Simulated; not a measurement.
# Ca: a trial structure relaxed, part 2 of 4

Where does this trial cell of Ca go when cell and atoms are let free?

DFT PBE, scalar-relativistic, plane waves, PAW.

## (3) Rough relaxation on the coarse mesh

input.yaml reads:

```yaml
crystal:
  lattice:
    - [3.555623, 0.0, 0.0]
    - [-1.777811, 3.07926, 0.0]
    - [0.0, 0.0, 17.0]
  atoms:
    - { symbol: Ca, position: [0.0, 0.0, 0.4210228] }
    - { symbol: Ca, position: [0.0, 0.0, 0.5789772] }
  periodic: [true, true, false]
basis:
  ecutwfc: 420
kpoints:
  mp_grid: { grid: [6, 6, 1] }
hamiltonian:
  xc: pbe
scf:
  occupations: { method: gaussian, width: 0.1 }
  lower_state_search: "off"
output:
  forces: true
  stress: true
  eigenvalues: true
relax:
  adjacent_minimum: "off"
  f_tol: 0.04
  max_steps: 70
  cell: { stress_2d_tol: 0.16 }
```

Started as:

```sh
$ dft run input.yaml --threads 1 --pin off --max-ram 2048MiB --backend cpu --events-out ev --progress --plain --runs-dir out
```

Log:

```text
Warning: crystal.periodic: the lattice vector that does not repeat stood 0.000° off the slab's normal, 17.000 Å along it as the deck builds it. The run solves the slab on a vector along the normal, 29.170 Å long, with every atom where it was (on the deck's vector they left 14.31 Å outside them, and the widest stretch free of ions among them is 2.69 Å). A fractional position that the run reports is one of the run's cell, which starts as this one, and not of the deck's: it goes into a deck with that cell's vectors. The slab on that cell runs as it stands in a deck that lists each atom with its symbol and moment, types crystal.periodic and leaves out crystal.checkpoint, crystal.saddle_side, crystal.structure_sha256, crystal.space_group, crystal.setting, crystal.reduce_to_primitive, crystal.supercell, crystal.defects and each atom's wyckoff. Where those keys changed the vectors of the plane, lay the indices of each lattice_plane and lattice_line anew on these rows. Along the normal they count this vector already. An outside_sphere can name other atoms there (type this run's as sites). In the order of the run's atom list the slab is: crystal.lattice: [[3.555623, 0.0, 0.0], [-1.777811, 3.07926, 0.0], [0.0, -0.0, 29.1704496]]; position: [0.0, 0.0, 0.24536432239289171]; position: [0.0, 0.0, 0.3374172333634515];
Warning: RAYON_NUM_THREADS=1 ignored (pool sized by the plan → 1); use --threads N
crystal.periodic: the lattice vector that does not repeat stood 0.000° off the slab's normal, 17.000 Å along it as the deck builds it. The run solves the slab on a vector along the normal, 29.170 Å long, with every atom where it was (on the deck's vector they left 14.31 Å outside them, and the widest stretch free of ions among them is 2.69 Å). A fractional position that the run reports is one of the run's cell, which starts as this one, and not of the deck's: it goes into a deck with that cell's vectors. The slab on that cell runs as it stands in a deck that lists each atom with its symbol and moment, types crystal.periodic and leaves out crystal.checkpoint, crystal.saddle_side, crystal.structure_sha256, crystal.space_group, crystal.setting, crystal.reduce_to_primitive, crystal.supercell, crystal.defects and each atom's wyckoff. Where those keys changed the vectors of the plane, lay the indices of each lattice_plane and lattice_line anew on these rows. Along the normal they count this vector already. An outside_sphere can name other atoms there (type this run's as sites). In the order of the run's atom list the slab is: crystal.lattice: [[3.555623, 0.0, 0.0], [-1.777811, 3.07926, 0.0], [0.0, -0.0, 29.1704496]]; position: [0.0, 0.0, 0.24536432239289171]; position: [0.0, 0.0, 0.3374172333634515];
Engine: dft, x86_64-unknown-linux-gnu
Pseudopotentials: kind: paw
Pseudopotential: Ca, paw, valence charge 10, recommended cutoff 420 eV (normal), Ca.paw
Functional definition: PBE
  parameter kappa = 0.804
  parameter beta = 0.06672455060314922
  exchange = pbe_x(kappa = kappa, mu = beta*pi^2/3)
  correlation = pbe_c(beta = beta)
Crystal: 2 atoms, lattice volume = 319.378 Å³
Basis set: ecut = 420 eV, 6139 PW (Γ), exchange–correlation on 48×48×400 points (8 copies of the dense FFT grid, shifted against one another)
Bands: 14, of which v1, the nominal top of the filled ones, is band 10 counted from 1 (9 counted from 0)
Symmetry: 24 space group operations
Space group: P6/mmm (ITA 191), of the structure as read, at distance tolerance 6.8e-5 Å
k-points: 7 of 36
Non-local potential: Ca, projectors of the file, l = 0: 3, l = 1: 2, l = 2: 2
PAW form: soft (Blöchl's): semilocal exchange-correlation on the pseudo side does not see the compensation charge
PAW one-centre angular grid: Ca, 110 points (default); XC on 64 Gauss nodes
Initial density: superposition of atomic densities (neutral atoms: chi_scale 0, normalization atom), corrected by the library's trained network
Initial wavefunctions: pseudopotential atomic-orbital guess
Functional: x = pbe(κ = 0.804, μ = 0.2195149727645171), c = pbe(β = 0.06672455060314922)
SCF iter   1: F=—  HF=-3631.947716 eV  |F-HF|=—  |Δ(HF+E_count)|=         —  Δρ=1.76e-3  dr2=8.39e-2  ethr=1.77e-3  ⟨swp⟩=18.0  Hψ=1173  notcnv=0
preconditioner: auto → LDOS  [metal: Δε(μ)=0.156 eV  Ē_g=2.224 eV  σ=0.100 eV  W_gap=0.49  n_scr=14 (ndim 8)  ℏωp=4.2 eV  f_vac=0.707  D(μ)=5.20/eV (n_scr^D=14)  β→1.0]
SCF iter   2: F=—  HF=-3631.935580 eV  |F-HF|=—  |Δ(HF+E_count)|=   1.21e-2  Δρ=1.15e-3  dr2=4.95e-3  ethr=4.19e-4  ⟨swp⟩=2.7  Hψ=209  notcnv=0
SCF iter   3: F=—  HF=-3631.936268 eV  |F-HF|=—  |Δ(HF+E_count)|=   6.89e-4  Δρ=6.60e-4  dr2=5.08e-3  ethr=2.47e-5  ⟨swp⟩=2.7  Hψ=182  notcnv=0
SCF iter   4: F=—  HF=-3631.935542 eV  |F-HF|=—  |Δ(HF+E_count)|=   7.26e-4  Δρ=1.12e-4  dr2=6.79e-5  ethr=2.47e-5  ⟨swp⟩=2.9  Hψ=171  notcnv=0
SCF iter   5: F=—  HF=-3631.935598 eV  |F-HF|=—  |Δ(HF+E_count)|=   5.51e-5  Δρ=3.63e-5  dr2=2.55e-5  ethr=3.40e-7  ⟨swp⟩=3.0  Hψ=169  notcnv=0
SCF iter   6: F=—  HF=-3631.935602 eV  |F-HF|=—  |Δ(HF+E_count)|=   4.13e-6  Δρ=1.46e-5  dr2=2.27e-6  ethr=1.28e-7  ⟨swp⟩=2.0  Hψ=111  notcnv=0
SCF iter   7: F=—  HF=-3631.935602 eV  |F-HF|=—  |Δ(HF+E_count)|=   7.58e-7  Δρ=4.02e-6  dr2=1.05e-7  ethr=1.14e-8  ⟨swp⟩=3.0  Hψ=150  notcnv=0
SCF iter   8: F=-3631.935603 eV  HF=-3631.935603 eV  |F-HF|=1.47e-8  |Δ(HF+E_count)|=   1.28e-7  Δρ=1.39e-6  dr2=3.60e-8  ethr=5.00e-10  ⟨swp⟩=10.4  Hψ=571  notcnv=0
SCF 1 converged in 8 iterations: F = -3631.935603 eV  dr2 = 3.60e-8
relax step   1: F+E_penalty+E_count = -3631.93560255 eV  Δ(F+E_penalty+E_count) = +0.000e0 eV  max|allowed force component| = 1.606e0 eV/Å  Δτ_max = 0.0000 Å  P = +2.263 N/m  Ω = 319.378 Å³  fix = [c, alpha, beta]  reactions: c +0.000 N/m  (8 SCF iters, dr2 threshold 1.00e-7 eV, accepted)
Crystal: 2 atoms, lattice volume = 340.872 Å³
Basis set: ecut = 420 eV, 6637 PW (Γ), exchange–correlation on 48×48×400 points (8 copies of the dense FFT grid, shifted against one another)
Initial density: handed on by an earlier stage of this run
Initial wavefunctions: those handed on with the density
SCF iter   1: F=—  HF=-3632.405689 eV  |F-HF|=—  |Δ(HF+E_count)|=         —  Δρ=5.06e-3  dr2=1.08e0  ethr=3.10e-3  ⟨swp⟩=10.1  Hψ=806  notcnv=0
preconditioner: auto → LDOS  [metal: Δε(μ)=0.019 eV  Ē_g=2.171 eV  σ=0.100 eV  W_gap=0.11  n_scr=14 (ndim 8)  ℏωp=4.0 eV  f_vac=0.700  D(μ)=8.89/eV (n_scr^D=74)  β→1.0]
SCF iter   2: F=—  HF=-3632.256531 eV  |F-HF|=—  |Δ(HF+E_count)|=   1.49e-1  Δρ=3.53e-3  dr2=1.87e-1  ethr=3.10e-3  ⟨swp⟩=2.9  Hψ=209  notcnv=0
SCF iter   3: F=—  HF=-3632.293937 eV  |F-HF|=—  |Δ(HF+E_count)|=   3.74e-2  Δρ=1.07e-3  dr2=1.87e-2  ethr=9.34e-4  ⟨swp⟩=3.9  Hψ=214  notcnv=0
SCF iter   4: F=—  HF=-3632.294698 eV  |F-HF|=—  |Δ(HF+E_count)|=   7.61e-4  Δρ=4.24e-4  dr2=2.39e-3  ethr=9.36e-5  ⟨swp⟩=2.4  Hψ=163  notcnv=0
SCF iter   5: F=—  HF=-3632.295219 eV  |F-HF|=—  |Δ(HF+E_count)|=   5.21e-4  Δρ=1.41e-4  dr2=1.26e-4  ethr=1.19e-5  ⟨swp⟩=2.1  Hψ=118  notcnv=0
SCF iter   6: F=—  HF=-3632.295246 eV  |F-HF|=—  |Δ(HF+E_count)|=   2.66e-5  Δρ=6.47e-5  dr2=5.33e-5  ethr=6.28e-7  ⟨swp⟩=2.6  Hψ=165  notcnv=0
SCF iter   7: F=—  HF=-3632.295285 eV  |F-HF|=—  |Δ(HF+E_count)|=   3.91e-5  Δρ=1.46e-5  dr2=2.63e-6  ethr=2.66e-7  ⟨swp⟩=2.0  Hψ=114  notcnv=0
SCF iter   8: F=—  HF=-3632.295287 eV  |F-HF|=—  |Δ(HF+E_count)|=   1.76e-6  Δρ=7.35e-6  dr2=3.68e-7  ethr=1.32e-8  ⟨swp⟩=2.3  Hψ=145  notcnv=0
iter 9 did not close the SCF: its close was put off until two iterations running show no level that it waits for move by more than its bar (scf_convergence_deferred on its scf_iter line)
SCF iter   9: F=-3632.295287 eV  HF=-3632.295287 eV  |F-HF|=4.42e-8  |Δ(HF+E_count)|=   1.94e-7  Δρ=2.03e-6  dr2=2.32e-8  ethr=1.00e-9  ⟨swp⟩=9.0  Hψ=537  notcnv=0
iter 10 did not close the SCF: its close was put off until two iterations running show no level that it waits for move by more than its bar (scf_convergence_deferred on its scf_iter line)
SCF iter  10: F=-3632.295287 eV  HF=-3632.295287 eV  |F-HF|=2.85e-9  |Δ(HF+E_count)|=   4.22e-8  Δρ=6.41e-7  dr2=4.09e-9  ethr=1.16e-10  ⟨swp⟩=1.6  Hψ=296  notcnv=0
SCF iter  11: F=-3632.295287 eV  HF=-3632.295287 eV  |F-HF|=4.96e-10  |Δ(HF+E_count)|=   4.49e-9  Δρ=1.87e-7  dr2=4.39e-10  ethr=2.04e-11  ⟨swp⟩=1.9  Hψ=297  notcnv=0
SCF 2 converged in 11 iterations: F = -3632.295287 eV  dr2 = 4.39e-10
relax step   2: F+E_penalty+E_count = -3632.29528704 eV  Δ(F+E_penalty+E_count) = -3.597e-1 eV  max|allowed force component| = 9.003e-1 eV/Å  Δτ_max = 0.1175 Å  P = +0.967 N/m  Ω = 340.872 Å³  energy of the carried Pulay correction = -1.723e-4 eV  fix = [c, alpha, beta]  reactions: c +0.000 N/m  (11 SCF iters, dr2 threshold 2.00e-7 eV, accepted)
Crystal: 2 atoms, lattice volume = 361.159 Å³
Basis set: ecut = 420 eV, 7069 PW (Γ), exchange–correlation on 48×48×400 points (8 copies of the dense FFT grid, shifted against one another)
SCF iter   1: F=—  HF=-3632.635279 eV  |F-HF|=—  |Δ(HF+E_count)|=         —  Δρ=5.45e-3  dr2=1.17e0  ethr=3.10e-3  ⟨swp⟩=11.0  Hψ=821  notcnv=0
preconditioner: auto → LDOS  [metal: Δε(μ)=0.096 eV  Ē_g=2.060 eV  σ=0.100 eV  W_gap=0.48  n_scr=14 (ndim 8)  ℏωp=3.9 eV  f_vac=0.688  D(μ)=6.76/eV (n_scr^D=16)  β→1.0]
SCF iter   2: F=—  HF=-3632.496548 eV  |F-HF|=—  |Δ(HF+E_count)|=   1.39e-1  Δρ=4.38e-3  dr2=4.53e-1  ethr=3.10e-3  ⟨swp⟩=3.3  Hψ=242  notcnv=0
SCF iter   3: F=—  HF=-3632.504767 eV  |F-HF|=—  |Δ(HF+E_count)|=   8.22e-3  Δρ=9.87e-4  dr2=2.00e-2  ethr=2.26e-3  ⟨swp⟩=2.9  Hψ=162  notcnv=0
SCF iter   4: F=—  HF=-3632.504757 eV  |F-HF|=—  |Δ(HF+E_count)|=   9.87e-6  Δρ=3.44e-4  dr2=2.07e-3  ethr=1.00e-4  ⟨swp⟩=2.3  Hψ=126  notcnv=0
SCF iter   5: F=—  HF=-3632.505289 eV  |F-HF|=—  |Δ(HF+E_count)|=   5.32e-4  Δρ=1.42e-4  dr2=9.52e-5  ethr=1.03e-5  ⟨swp⟩=2.3  Hψ=131  notcnv=0
SCF iter   6: F=—  HF=-3632.505317 eV  |F-HF|=—  |Δ(HF+E_count)|=   2.82e-5  Δρ=4.72e-5  dr2=2.84e-5  ethr=4.76e-7  ⟨swp⟩=2.9  Hψ=195  notcnv=0
SCF iter   7: F=—  HF=-3632.505329 eV  |F-HF|=—  |Δ(HF+E_count)|=   1.17e-5  Δρ=1.59e-5  dr2=3.36e-6  ethr=1.42e-7  ⟨swp⟩=2.4  Hψ=141  notcnv=0
SCF iter   8: F=—  HF=-3632.505331 eV  |F-HF|=—  |Δ(HF+E_count)|=   2.37e-6  Δρ=5.50e-6  dr2=7.28e-7  ethr=1.68e-8  ⟨swp⟩=2.0  Hψ=116  notcnv=0
SCF iter   9: F=-3632.505331 eV  HF=-3632.505331 eV  |F-HF|=1.21e-8  |Δ(HF+E_count)|=   9.92e-8  Δρ=1.25e-6  dr2=9.18e-9  ethr=1.00e-9  ⟨swp⟩=9.1  Hψ=570  notcnv=0
SCF 3 converged in 9 iterations: F = -3632.505331 eV  dr2 = 9.18e-9
relax step   3: F+E_penalty+E_count = -3632.50533128 eV  Δ(F+E_penalty+E_count) = -2.100e-1 eV  max|allowed force component| = 4.708e-1 eV/Å  Δτ_max = 0.1448 Å  P = +0.040 N/m  Ω = 361.159 Å³  energy of the carried Pulay correction = -3.249e-4 eV  fix = [c, alpha, beta]  reactions: c +0.000 N/m  (9 SCF iters, dr2 threshold 2.00e-7 eV, accepted)
[... 12 lines left out ...]
relax step   4: F+E_penalty+E_count = -3632.60808911 eV  Δ(F+E_penalty+E_count) = -1.028e-1 eV  max|allowed force component| = 1.006e-1 eV/Å  Δτ_max = 0.2000 Å  P = +0.759 N/m  Ω = 352.236 Å³  energy of the carried Pulay correction = -2.589e-4 eV  fix = [c, alpha, beta]  reactions: c +0.000 N/m  (8 SCF iters, dr2 threshold 2.00e-7 eV, accepted)
[... 13 lines left out ...]
relax step   5: F+E_penalty+E_count = -3632.60278751 eV  Δ(F+E_penalty+E_count) = +5.302e-3 eV  max|allowed force component| = 9.181e-2 eV/Å  Δτ_max = 0.1652 Å  P = -0.768 N/m  Ω = 386.575 Å³  energy of the carried Pulay correction = -5.039e-4 eV  fix = [c, alpha, beta]  (8 SCF iters, dr2 threshold 2.00e-7 eV, rejected (line search))
[... 15 lines left out ...]
relax step   6: F+E_penalty+E_count = -3632.62676592 eV  Δ(F+E_penalty+E_count) = -1.868e-2 eV  max|allowed force component| = 1.877e-2 eV/Å  Δτ_max = 0.0601 Å  P = +0.175 N/m  Ω = 364.073 Å³  energy of the carried Pulay correction = -3.461e-4 eV  fix = [c, alpha, beta]  reactions: c +0.000 N/m  (10 SCF iters, accepted)
[... 11 lines left out ...]
relax step   7: F+E_penalty+E_count = -3632.62771912 eV  Δ(F+E_penalty+E_count) = -9.532e-4 eV  max|allowed force component| = 9.158e-4 eV/Å  Δτ_max = 0.0159 Å  P = +0.009 N/m  Ω = 367.645 Å³  energy of the carried Pulay correction = -3.719e-4 eV  fix = [c, alpha, beta]  reactions: c +0.000 N/m  (6 SCF iters, dr2 threshold 4.73e-8 eV, accepted)
Basis set: ecut = 420 eV, 7141 PW (Γ), exchange–correlation on 54×54×400 points (8 copies of the dense FFT grid, shifted against one another)
Initial wavefunctions: pseudopotential atomic-orbital guess (no wavefunctions were taken with the density)
iter 1 solved again at ethr=1.26e-6 eV; its pass at ethr=3.10e-3 eV (dr2=2.51e-4 eV) is discarded
SCF iter   1: F=—  HF=-3632.628222 eV  |F-HF|=—  |Δ(HF+E_count)|=         —  Δρ=5.91e-5  dr2=1.54e-6  ethr=1.26e-6  ⟨swp⟩=4.6  Hψ=1383  notcnv=0
preconditioner: auto → LDOS  [metal: Δε(μ)=0.032 eV  Ē_g=2.057 eV  σ=0.100 eV  W_gap=0.18  n_scr=14 (ndim 8)  ℏωp=3.9 eV  f_vac=0.670  D(μ)=5.54/eV (n_scr^D=14)  β→1.0]
SCF iter   2: F=—  HF=-3632.628207 eV  |F-HF|=—  |Δ(HF+E_count)|=   1.46e-5  Δρ=4.95e-6  dr2=4.25e-8  ethr=7.72e-9  ⟨swp⟩=2.7  Hψ=183  notcnv=0
SCF iter   3: F=—  HF=-3632.628207 eV  |F-HF|=—  |Δ(HF+E_count)|=  2.06e-10  Δρ=1.57e-6  dr2=6.93e-9  ethr=2.12e-10  ⟨swp⟩=3.0  Hψ=196  notcnv=0
SCF iter   4: F=—  HF=-3632.628207 eV  |F-HF|=—  |Δ(HF+E_count)|=  4.52e-10  Δρ=2.27e-7  dr2=5.77e-10  ethr=3.46e-11  ⟨swp⟩=2.0  Hψ=171  notcnv=0
SCF iter   5: F=—  HF=-3632.628207 eV  |F-HF|=—  |Δ(HF+E_count)|=  5.19e-10  Δρ=1.28e-7  dr2=1.80e-10  ethr=1.00e-12  ⟨swp⟩=9.0  Hψ=555  notcnv=0
SCF iter   6: F=-3632.628207 eV  HF=-3632.628207 eV  |F-HF|=2.46e-11  |Δ(HF+E_count)|=  2.80e-10  Δρ=1.09e-7  dr2=7.54e-11  ethr=1.00e-12  ⟨swp⟩=4.9  Hψ=334  notcnv=0
SCF 8 converged in 6 iterations: F = -3632.628207 eV  dr2 = 7.54e-11
relax step   8: F+E_penalty+E_count = -3632.62820731 eV  Δ(F+E_penalty+E_count) = -4.882e-4 eV  max|allowed force component| = 8.497e-4 eV/Å  Δτ_max = 0.0000 Å  P = +0.012 N/m  Ω = 367.645 Å³  fix = [c, alpha, beta]  reactions: c +0.000 N/m  stress off target by 1.21e-2 N/m on what of the cell is left free  SCF on the basis re-selected at this cell (its energy is not comparable with the rows above)  (6 SCF iters)
basis re-selected at this cell: Δ(F+E_penalty+E_count) = -4.882e-4 eV, ΔP = +0.004 N/m vs the last step (what re-selecting the basis moved, of the pressure what is left beyond the Pulay correction that the steps carried, after the strain that the cell walked since its last selection, with what the two solves' SCF thresholds leave and, on support functions, any second-order correction that the steps lacked; it is no measure of the basis error at this ecutwfc). The dense FFT grid was sized anew with the basis: this SCF ran on 27×27×200 points, the steps before it on 24×24×200, so part of this shift can come from that change (see relax.cell in the input reference). This SCF's stress stands 1.21e-2 N/m from its target on what of the cell is left free (relax.cell.stress_2d_tol is 1.60e-1 N/m) and its largest allowed force component is 8.50e-4 eV/Å (relax.f_tol is 4.00e-2 eV/Å): within both
SCF converged after 6 iterations
Free energy (F): -3632.628207 eV
Harris-Foulkes:  -3632.628207 eV  (|F-HF|=2.46e-11)
Internal energy: -3632.600491 eV  (E = F + TS)
E sigma→0 (E₀):  -3632.614349 eV
Entropy (-TS):   -0.027717 eV (-13.858 meV/atom)
Fermi energy:    -3.198043 eV
--- Per-component energies (eV) ---
  E_band       = -521.612465
  E_kinetic    = 549.217811
  E_local      = -16274.746231  (includes V_loc(G=0)·N_el)
  E_nonlocal   = 127.362709
  E_hartree    = 7771.203184
  E_xc         = -270.438042
  E_vxc        = -336.961285  (∫ρ·V_xc dr)
  E_paw        = -1716.424038  (= ΣΔE_a)
  E_vpaw       = -128.892024  (= ΣTr[D̂ρ^β])
  E_aug_tail   = -0.000012  (compensation charges beyond the density's cutoff)
  E_ewald      = 6181.224129
  E_smearing   = -0.027717  (= −TS)
  E_closure    = 0.000000  (closes the sum)
  Σ components = -3632.628207   (vs F -3632.628207, Δ=0.00e0)
--- Forces (eV/Å), atoms counted from 1 ---
  atom   1  Ca    -0.00000000    -0.00000000     0.00084970
  atom   2  Ca     0.00000000    -0.00000000    -0.00084970
  max |Σ_I F_I| component: 2.17e-19 eV/Å
--- 2D stress c σ (N/m, compression-positive) ---
        0.012101      -0.000000      -0.000000
       -0.000000       0.012101       0.000000
       -0.000000       0.000000       0.000000
  P = ½ c Tr σ = 0.0121 N/m
--- Band table (eV; the first three rows and the last of 7) ---
  k-point 0: bands = ["-45.7707", "-45.7670", "-26.8284", "-26.7766", "-26.6493", "-26.6493", "-26.6453", "-26.6453", "-6.7011", "-5.7076", "-3.5105", "-2.4501", "-2.3225", "-1.1278"]
  k-point 1: bands = ["-45.7676", "-45.7640", "-26.8237", "-26.7727", "-26.6824", "-26.6778", "-26.6572", "-26.6530", "-6.2659", "-5.2623", "-3.3538", "-2.1913", "-2.1184", "-1.5689"]
  k-point 2: bands = ["-45.7615", "-45.7580", "-26.8144", "-26.7647", "-26.7479", "-26.7422", "-26.6729", "-26.6685", "-5.0919", "-4.1148", "-3.0206", "-2.3591", "-2.1738", "-1.8206"]
  k-point 6: bands = ["-45.7570", "-45.7534", "-26.8074", "-26.7587", "-26.7408", "-26.7408", "-26.7353", "-26.7353", "-3.0833", "-3.0833", "-2.4842", "-2.4842", "-2.1722", "-2.0453"]
--- Relaxed structure (7 steps of the walk, 6 accepted, 1 SCFs on fresh bases) ---
  F+E_penalty+E_count = -3632.62820731 eV   max|allowed force component| = 8.497e-4 eV/Å   (the final SCF, on the basis selected at the relaxed cell)
  cell:  # Å, volume = 367.6447 Å³
    - [3.8148481911908627, -3.097211900801014e-7, 1.0342476837151896e-80]
    - [-1.9074238273690125, 3.3037556000129977, -9.373175740126196e-81]
    - [8.485001930686449e-80, -3.9805805671628946e-80, 29.1704496]
  atoms:
    - { symbol: Ca, position: [-2.80116067181958e-18, -2.6260381392502026e-25, 0.22691197529226295] }
    - { symbol: Ca, position: [2.80116067181958e-18, 2.6260381392502026e-25, 0.3558695804640802] }
```

It took 16 s on 1 thread of AMD EPYC 7B13 (Zen 3), shared host; peak memory 0.51 GiB.

The steps of the relaxation:

```tsv
step	energy from step 1 (eV/cell)	largest force component (eV/Å)	area (Å²)
1	0.0000	1.6064	10.949
2	-0.3597	0.9003	11.686
3	-0.5697	0.4708	12.381
4	-0.6725	0.1006	12.075
5	-0.6672	0.0918	13.252
6	-0.6912	0.0188	12.481
7	-0.6921	0.0009	12.603
8	-0.6926	0.0008	12.603
```

Step 1 is the start. The plane-wave basis is chosen anew at step 8, where the geometry repeats and the energy can jump. Not accepted: step 5. The program itself set the box along c to 29.2 Å, to cut off the images.

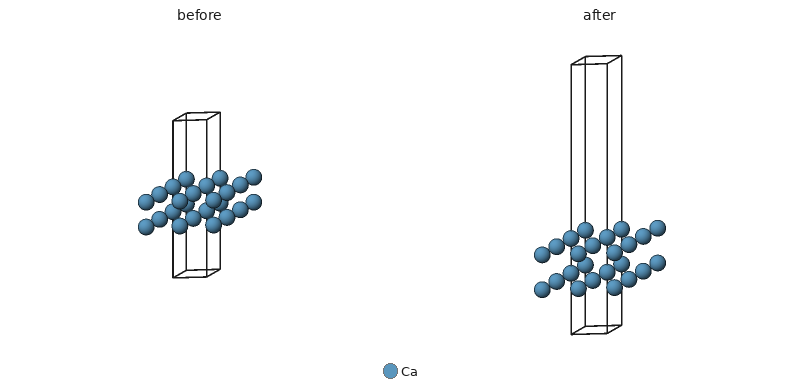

The sheet before (left) and after (right) the relaxation, at one scale.

```tsv
	before	after
a (Å)	3.556	3.815
b (Å)	3.556	3.815
γ (°)	120.0	120.0
area (Å²/atom)	5.47	6.30
thickness between outermost nuclei (Å)	2.69	3.76
shortest distance (Å)	2.685	3.762
layer group	p6/mmm (No. 80)	p6/mmm (No. 80)
```

[end of part 2 of 4]
